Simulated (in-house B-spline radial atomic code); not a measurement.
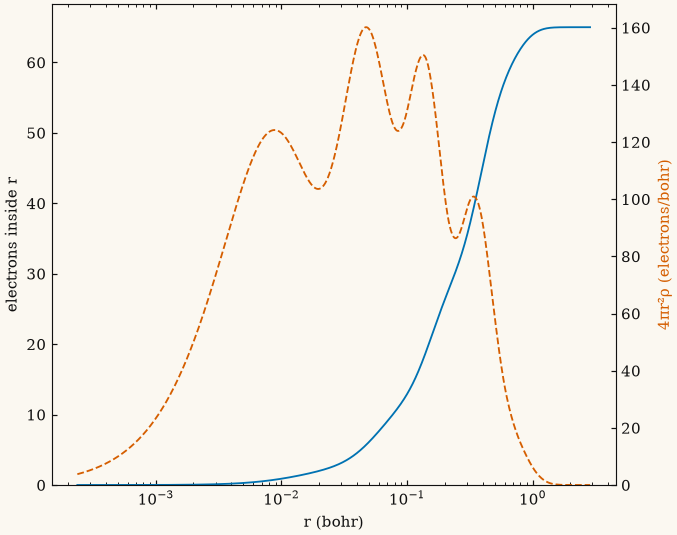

Po¹⁹⁺ (Z = 84, 65 electrons) in the configuration [Kr] 4d10 4f14 5s2 5p3 (high spin). Computed with an in-house B-spline radial code: scalar-relativistic (spin-free one-electron X2C) BLYP, spin-polarised, spherical fractional occupations, Fermi nucleus, basis-set limit. Radial functions and radii carry no picture-change correction.

```
Z = 84
electrons = 65.0
configuration = [Kr] 4d10 4f14 5s2 5p3
hamiltonian = x2c
method = b88,lyp
spin_polarised = True
nucleus = fermi
rms_radius = 5.5628
mass_number = 209
atomic_mass = 208.982430361
speed_of_light = 137.035999084
```

The plot shows the number of electrons inside radius r (solid) and the radial density 4πr²ρ (dashed).

Q: Read the plot.

Answer: The count levels off at 65 electrons. Half of them lie within 0.269 bohr, 90 % within 0.637 bohr and 99 % within 1.08 bohr. The radial density has minima at 0.020, 0.085 and 0.24 bohr, where the count stands at 2.0, 11.0 and 30.3; these part the shells that the density resolves.

Run time: the run behind this took 0.25 s on one thread (processor not recorded).
